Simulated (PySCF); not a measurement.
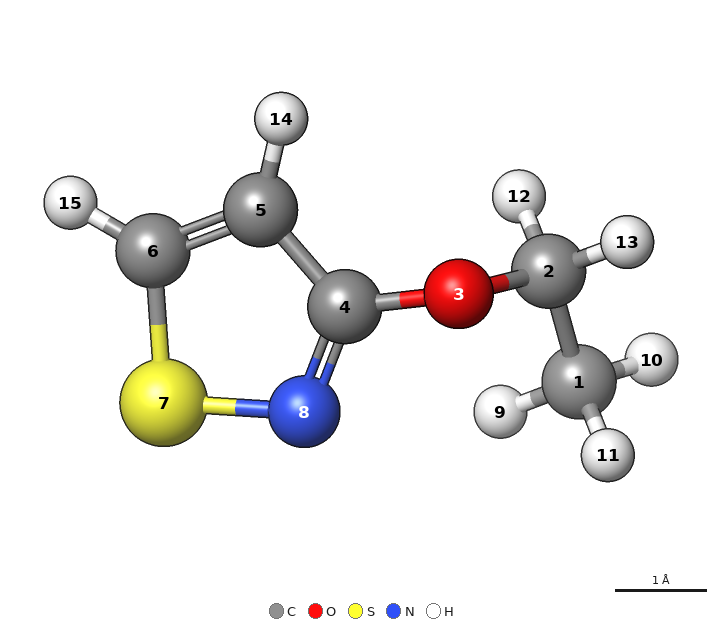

Numbered structure. Geometry: an image of a reaction path computed with GFN2-xTB, not a minimum.

Which atoms are bonded, and how long are the bonds?

| bond | length (Å) | order |
| --- | --- | --- |
| C1–C2 | 1.522 | single |
| C1–H9 | 1.088 | single |
| C1–H10 | 1.087 | single |
| C1–H11 | 1.086 | single |
| C2–O3 | 1.425 | single |
| C2–H12 | 1.099 | single |
| C2–H13 | 1.092 | single |
| O3–C4 | 1.354 | single |
| C4–C5 | 1.422 | aromatic |
| C4–N8 | 1.310 | aromatic |
| C5–C6 | 1.359 | aromatic |
| C5–H14 | 1.073 | single |
| C6–S7 | 1.717 | aromatic |
| C6–H15 | 1.071 | single |
| S7–N8 | 1.624 | aromatic |

The PBE0/pcSseg-1 NMR shielding run behind this (15 atoms in its input) took 32 s (wall time) on one thread of Intel Xeon Platinum 8488C, with a peak memory of 0.83 GiB. The host was shared, so the time is rough.
